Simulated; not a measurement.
# ZrH3Cl2O2F: geometry relaxation (part 1 of 2)

- system: ZrH3Cl2O2F
- method: RKS r2SCAN-D4/def2-SVP

The input holds or restrains some coordinates. It belongs to a series of runs on one base structure; here: pulled along the bonds that form and break, towards end B. Figures and captions count atoms from 1; the log counts them from 0 in places.

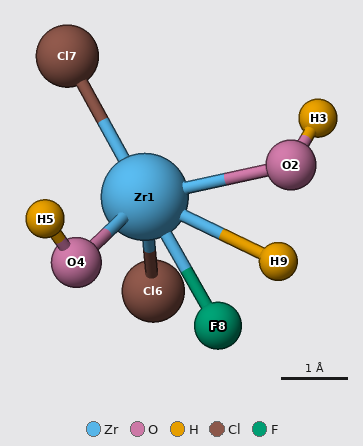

Fig. 1: The structure as given in the input (ball-and-stick view, seen at a tilt; atoms are numbered from 1 in the order of the input). Sticks mark near contacts. Bond lengths as drawn: Cl–Zr 2.52 Å, F–Zr 2.28 Å, H–O 1.01 Å, H–Zr 2.35 Å and O–Zr 2.07 to 2.42 Å.

### Key numbers

```json
{"quantity": "outcome", "value": "converged under the restraints of the input"}
{"quantity": "total energy", "value": "−33177.4982 eV"}
{"quantity": "mean-field energy", "value": "−33177.4400 eV"}
{"quantity": "largest force (length of the vector) at the end, held atoms and coordinates included", "value": "1.106 eV/Å"}
{"quantity": "hardware", "value": "4 threads of Arm Neoverse V2, 24 GiB of memory available, shared host"}
{"quantity": "wall time", "value": "76 s (CPU time 4.5 min)"}
{"quantity": "peak memory", "value": "0.24 GiB"}
```

### Input
```yaml
crystal:
  periodic: [false, false, false]
  atoms:
    - { symbol: Zr, position_ang: [0.0, 0.0, 0.0] }
    - { symbol: O, position_ang: [0.0, 0.0, 2.42] }
    - { symbol: H, position_ang: [-0.9095, -0.2814, 2.7571] }
    - { symbol: O, position_ang: [1.952, 0.0, -0.6893] }
    - { symbol: H, position_ang: [2.2684, -0.9521, -0.806] }
    - { symbol: Cl, position_ang: [-1.1869, 2.0563, -0.8392] }
    - { symbol: Cl, position_ang: [-1.1869, -2.0563, -0.8392] }
    - { symbol: F, position_ang: [0.8547, 1.9877, 0.7189] }
    - { symbol: H, position_ang: [0.553, 1.2861, 1.8915] }
basis:
  gaussian: { orbitals: def2-SVP }
hamiltonian:
  xc: r2scan
  dispersion: d4
relax:
  f_tol: 0.15
  max_steps: 25
  restrain:
    - { distance: [0, 7], at: 1.98, k: 30.0 }
    - { distance: [8, 1], at: 1.01, k: 30.0 }
    - { distance: [0, 1], at: 3.27, k: 30.0 }
    - { distance: [8, 7], at: 2.12, k: 30.0 }
output:
  orbitals: {}
```

Launched with:
```bash
dft run input.yaml --threads 4 --pin off --max-ram 5120MiB --backend cpu --events-out ev --progress --plain --runs-dir out
```

### Output
```
The last accepted step is kept in [file] (removed where the run ends without a failure and the disk answers)
Engine: dft, aarch64-unknown-linux-gnu
Functional definition: r2SCAN
  parameter k0 = 0.174
  parameter k1 = 0.065
  parameter a1 = 4.9479
  exchange = r2scan_x(k0 = k0, k1 = k1, a1 = a1)
  correlation = r2scan_c
1276 factors; their error is unknown
mean field evaluation 1: about -33161.0332 eV, gradient 8.1e1 eV
mean field evaluation 2: about -32793.7639 eV, gradient 3.5e2 eV
mean field evaluation 4: about -33171.7172 eV, gradient 3.0e1 eV
mean field evaluation 8: about -33173.8454 eV, gradient 4.4e-1 eV
mean field evaluation 16: about -33173.7968 eV, gradient 2.4e-3 eV
mean field -33173.79679101 eV, -1219.1145460626 hartree, gradient 5.7e-6 eV, S^2 0.000000; 0 other end points of the search recorded, 0 dependent functions left out
the calculation of the forces begins
reference -33173.79682597 eV, -1219.1145473473 hartree; 37, 37 occupied and 87, 87 virtual orbitals, 1276 factors
relax step   1: F+E_penalty+E_count = -33173.85631434 eV  Δ(F+E_penalty+E_count) = +0.000e0 eV  max|allowed force component| = 3.529e0 eV/Å  E_restraint = 23.52531193 eV  max|allowed force component, restraints' pulls added| = 2.332e1 eV/Å  Δτ_max = 0.0000 Å  (34 SCF iters, accepted)
  distance Zr 0 - F 7 = 2.2800 Å
  distance H 8 - O 1 = 1.4964 Å
  distance Zr 0 - O 1 = 2.4200 Å
  distance H 8 - F 7 = 1.3994 Å
these checks for a lower state are left out or cut short: starts, cluster_reference, orbital_swaps, neighbouring_geometries, increment
1276 factors; their error is unknown
mean field -33173.88794708 eV, -1219.1178959863 hartree, gradient 1.6e-5 eV, S^2 0.000000; 0 other end points of the search recorded, 0 dependent functions left out
[... from here on the field's lines of each further geometry are left out, up to the last ...]
relax step   2: F+E_penalty+E_count = -33173.94668275 eV  Δ(F+E_penalty+E_count) = -9.037e-2 eV  max|allowed force component| = 3.233e0 eV/Å  E_restraint = 9.76579526 eV  max|allowed force component, restraints' pulls added| = 1.634e1 eV/Å  Δτ_max = 0.1948 Å  (39 SCF iters, accepted)
relax step   3: F+E_penalty+E_count = -33174.52283068 eV  Δ(F+E_penalty+E_count) = -5.761e-1 eV  max|allowed force component| = 2.439e0 eV/Å  E_restraint = 2.90532881 eV  max|allowed force component, restraints' pulls added| = 8.137e0 eV/Å  Δτ_max = 0.1948 Å  (39 SCF iters, accepted)
relax step   4: F+E_penalty+E_count = -33175.28564827 eV  Δ(F+E_penalty+E_count) = -7.628e-1 eV  max|allowed force component| = 1.528e0 eV/Å  E_restraint = 0.27652797 eV  max|allowed force component, restraints' pulls added| = 3.593e0 eV/Å  Δτ_max = 0.1943 Å  (39 SCF iters, accepted)
relax step   5: F+E_penalty+E_count = -33176.04091153 eV  Δ(F+E_penalty+E_count) = -7.553e-1 eV  max|allowed force component| = 1.428e0 eV/Å  E_restraint = 0.02763905 eV  max|allowed force component, restraints' pulls added| = 9.018e-1 eV/Å  Δτ_max = 0.1947 Å  (38 SCF iters, accepted)
relax step   6: F+E_penalty+E_count = -33176.54846744 eV  Δ(F+E_penalty+E_count) = -5.076e-1 eV  max|allowed force component| = 1.682e0 eV/Å  E_restraint = 0.01010096 eV  max|allowed force component, restraints' pulls added| = 1.793e0 eV/Å  Δτ_max = 0.1977 Å  (39 SCF iters, accepted)
relax step   7: F+E_penalty+E_count = -33176.86102445 eV  Δ(F+E_penalty+E_count) = -3.126e-1 eV  max|allowed force component| = 1.095e0 eV/Å  E_restraint = 0.01919158 eV  max|allowed force component, restraints' pulls added| = 6.351e-1 eV/Å  Δτ_max = 0.1950 Å  (36 SCF iters, accepted)
relax step   8: F+E_penalty+E_count = -33177.07117531 eV  Δ(F+E_penalty+E_count) = -2.102e-1 eV  max|allowed force component| = 9.264e-1 eV/Å  E_restraint = 0.02365466 eV  max|allowed force component, restraints' pulls added| = 3.578e-1 eV/Å  Δτ_max = 0.1962 Å  (38 SCF iters, accepted)
relax step   9: F+E_penalty+E_count = -33177.19622749 eV  Δ(F+E_penalty+E_count) = -1.251e-1 eV  max|allowed force component| = 8.572e-1 eV/Å  E_restraint = 0.02049986 eV  max|allowed force component, restraints' pulls added| = 3.531e-1 eV/Å  Δτ_max = 0.1964 Å  (39 SCF iters, accepted)
relax step  10: F+E_penalty+E_count = -33177.26230645 eV  Δ(F+E_penalty+E_count) = -6.608e-2 eV  max|allowed force component| = 8.483e-1 eV/Å  E_restraint = 0.01943492 eV  max|allowed force component, restraints' pulls added| = 2.872e-1 eV/Å  Δτ_max = 0.1999 Å  (33 SCF iters, accepted)
relax step  11: F+E_penalty+E_count = -33177.32532930 eV  Δ(F+E_penalty+E_count) = -6.302e-2 eV  max|allowed force component| = 8.763e-1 eV/Å  E_restraint = 0.01838431 eV  max|allowed force component, restraints' pulls added| = 4.599e-1 eV/Å  Δτ_max = 0.1997 Å  (37 SCF iters, accepted)
relax step  12: F+E_penalty+E_count = -33177.35453187 eV  Δ(F+E_penalty+E_count) = -2.920e-2 eV  max|allowed force component| = 1.199e0 eV/Å  E_restraint = 0.01208159 eV  max|allowed force component, restraints' pulls added| = 9.133e-1 eV/Å  Δτ_max = 0.1952 Å  (37 SCF iters, accepted)
relax step  13: F+E_penalty+E_count = -33177.44290798 eV  Δ(F+E_penalty+E_count) = -8.838e-2 eV  max|allowed force component| = 8.447e-1 eV/Å  E_restraint = 0.01896110 eV  max|allowed force component, restraints' pulls added| = 1.314e-1 eV/Å  Δτ_max = 0.1998 Å  (36 SCF iters, accepted)
relax step  14: F+E_penalty+E_count = -33177.46498353 eV  Δ(F+E_penalty+E_count) = -2.208e-2 eV  max|allowed force component| = 9.436e-1 eV/Å  E_restraint = 0.01706955 eV  max|allowed force component, restraints' pulls added| = 4.683e-1 eV/Å  Δτ_max = 0.1981 Å  (38 SCF iters, accepted)
relax step  15: F+E_penalty+E_count = -33177.46713402 eV  Δ(F+E_penalty+E_count) = -2.150e-3 eV  max|allowed force component| = 1.091e0 eV/Å  E_restraint = 0.01852946 eV  max|allowed force component, restraints' pulls added| = 7.881e-1 eV/Å  Δτ_max = 0.1246 Å  (31 SCF iters, accepted)
relax step  16: F+E_penalty+E_count = -33177.49096270 eV  Δ(F+E_penalty+E_count) = -2.383e-2 eV  max|allowed force component| = 8.414e-1 eV/Å  E_restraint = 0.02233405 eV  max|allowed force component, restraints' pulls added| = 2.745e-1 eV/Å  Δτ_max = 0.1999 Å  (36 SCF iters, accepted)
the calculation of the forces begins
reference -33177.44001990 eV, -1219.2484322549 hartree; 37, 37 occupied and 87, 87 virtual orbitals, 1276 factors
relax step  17: F+E_penalty+E_count = -33177.49820945 eV  Δ(F+E_penalty+E_count) = -7.247e-3 eV  max|allowed force component| = 1.013e0 eV/Å  E_restraint = 0.02218946 eV  max|allowed force component, restraints' pulls added| = 4.624e-2 eV/Å  Δτ_max = 0.0945 Å  (33 SCF iters, accepted)
  distance Zr 0 - F 7 = 1.9539 Å
  distance H 8 - O 1 = 0.9862 Å
  distance Zr 0 - O 1 = 3.2549 Å
  distance H 8 - F 7 = 2.1216 Å
1276 factors; their error is unknown
mean field evaluation 160: about -33177.4400 eV, gradient 2.4e-2 eV
```

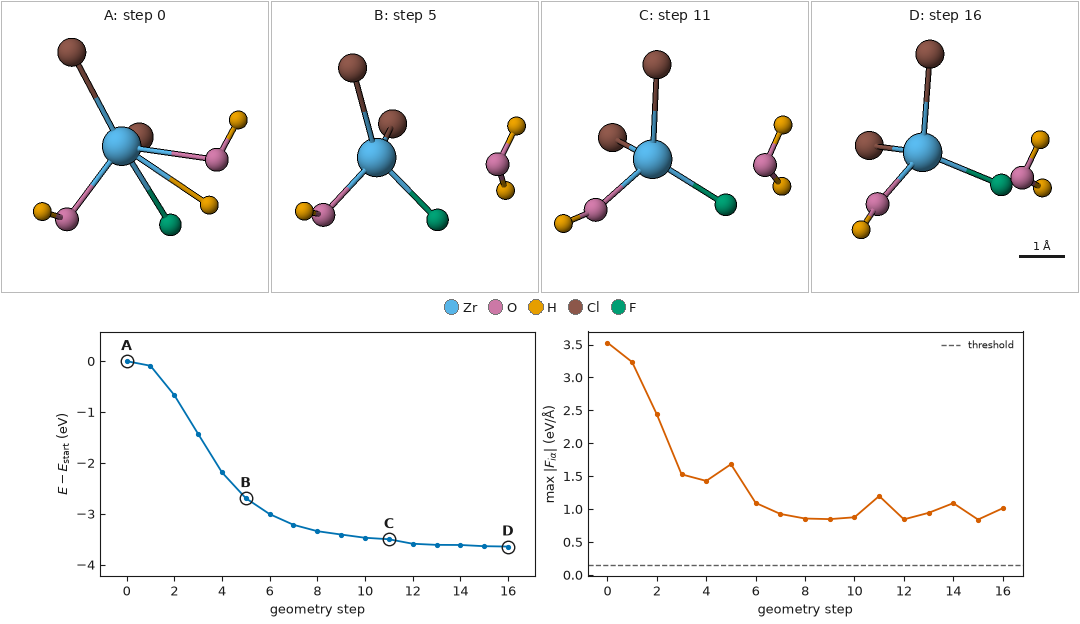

Fig. 2: Frames of the restrained relaxation (ball-and-stick view, seen at a tilt) above the curves, on which the letters mark them (the first geometry is step 0 here and step 1 in the log).

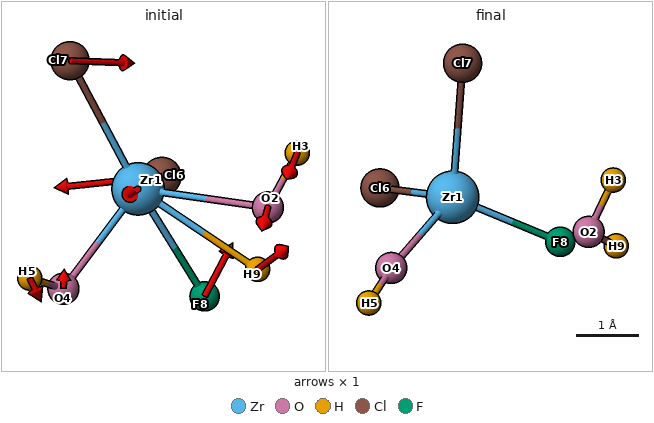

Fig. 3: Before (left) and after (right) the restrained relaxation, at one scale (ball-and-stick view, seen at a tilt). The red arrows give the displacements, at true length. The energy falls by 3.642 eV in 16 geometry steps. Largest force component: 3.5 eV/Å at the start, 1 eV/Å at the end. The atom that moves furthest after the best rigid fit is Cl6 (1.81 Å). By element the largest moves are Cl 1.81 Å, F 1.02 Å, H 0.97 Å, Zr 0.74 Å, O 0.64 Å. Distances before and after: Zr1–O2 2.420 → 3.255 Å, Zr1–H9 2.353 → 3.148 Å, O2–H9 1.496 → 0.986 Å, Zr1–F8 2.280 → 1.954 Å. New bonds form: O2–H9 (1.50 → 0.99 Å). Bonds break: Zr1–H9 (2.35 → 3.15 Å), Zr1–O2 (2.42 → 3.25 Å). Among the angles that change: Cl7–Zr1–F8 173.5° → 111.6°, Zr1–O4–H5 109.5° → 169.0°, Cl6–Zr1–F8 64.5° → 106.3°. (Atoms are counted from 1 in the order of the input.)

```
mean field -33177.43998666 eV, -1219.2484310334 hartree, gradient 1.1e-5 eV, S^2 0.000000; 1 other end points of the search recorded, 0 dependent functions left out
the calculation of the forces begins
reference -33177.44001990 eV, -1219.2484322549 hartree; 37, 37 occupied and 87, 87 virtual orbitals, 1276 factors
Total energy: -33177.49824269 eV, -1219.2505719029 hartree
Atom 0 at    -0.087366     0.559063    -0.477953 Å, force     0.145043     0.419444     1.013244 eV/Å
Atom 1 at     0.612595    -0.236429     2.599605 Å, force    -0.264493     0.826863    -0.364788 eV/Å
Atom 2 at    -0.176504    -0.635007     2.992750 Å, force     0.011952    -0.001952    -0.029109 eV/Å
Atom 3 at     1.595672    -0.255275    -0.749955 Å, force    -0.026865     0.000655    -0.002122 eV/Å
Atom 4 at     2.438349    -0.714838    -0.710603 Å, force     0.012408    -0.007952     0.009379 eV/Å
Atom 5 at    -0.591314     1.692341    -2.473269 Å, force    -0.013284     0.024639    -0.028035 eV/Å
Atom 6 at    -1.812539    -1.014259    -0.119754 Å, force     0.005461    -0.004600     0.015443 eV/Å
Atom 7 at    -0.048195     1.915416     0.927883 Å, force    -0.038727    -0.496700    -0.609678 eV/Å
Atom 8 at     0.414101     0.729290     2.625095 Å, force     0.168504    -0.760397    -0.004334 eV/Å
Dipole moment:     0.340110    -0.192400     0.323806 e Å
```

### Trajectory as extended XYZ (Å, eV, eV/Å), 17 frames, from step=1 to step=17
```
9
Properties=species:S:1:pos:R:3:forces:R:3 step=1 energy=-33173.85631
Zr    0.0000    0.0000    0.0000    1.5999   2.3341  -0.1323
O     0.0000    0.0000    2.4200   -0.0649   0.7673  -3.1912
H    -0.9095   -0.2814    2.7571    1.4164   1.1816  -0.4645
O     1.9520    0.0000   -0.6893   -2.3940  -2.2888   0.7975
H     2.2684   -0.9521   -0.8060   -0.3136   1.5330  -0.0384
Cl   -1.1869    2.0563   -0.8392   -0.2247  -2.0692  -0.1983
Cl   -1.1869   -2.0563   -0.8392    0.9166   1.4748   0.7402
F     0.8547    1.9877    0.7189   -0.3312  -2.9878   3.5286
H     0.5530    1.2861    1.8915   -0.6044   0.0551  -1.0415
9
Properties=species:S:1:pos:R:3:forces:R:3 step=2 energy=-33173.94668
Zr    0.0331    0.0842   -0.1668    1.1832   2.2354   1.1393
O     0.0331    0.0764    2.5505    0.8665   1.2974  -3.2330
H    -0.8971   -0.2673    2.7539    1.3779   1.7489  -0.4547
O     1.9370   -0.0152   -0.6867   -1.2698  -1.6758  -0.0072
H     2.2668   -0.9448   -0.8074   -0.1110   0.9236  -0.0952
Cl   -1.1937    2.0363   -0.8461   -0.8168  -1.2390  -0.8725
Cl   -1.1747   -2.0364   -0.8309    0.8741   1.4216   0.5767
F     0.8525    1.9534    0.6286   -0.1284  -2.6263   2.0688
H     0.4878    1.1537    2.0187   -1.9758  -2.0859   0.8779
9
Properties=species:S:1:pos:R:3:forces:R:3 step=3 energy=-33174.52283
Zr    0.0633    0.1554   -0.2752    0.5724   1.6936   1.6574
O     0.0622    0.1207    2.6421    0.5864   0.6766  -2.4386
H    -0.8797   -0.2392    2.7485    1.5829   1.9316  -0.4717
O     1.9300   -0.0302   -0.6942   -0.2046  -1.0900  -0.4618
H     2.2678   -0.9402   -0.8096    0.1198   0.2626  -0.1772
Cl   -1.2110    2.0272   -0.8651   -1.4114  -0.4177  -1.3047
Cl   -1.1623   -2.0161   -0.8240    0.8696   1.4376   0.5281
F     0.8579    1.9256    0.5338    0.0215  -2.3077   1.2245
H     0.4167    1.0370    2.1575   -2.1366  -2.1866   1.4440
```
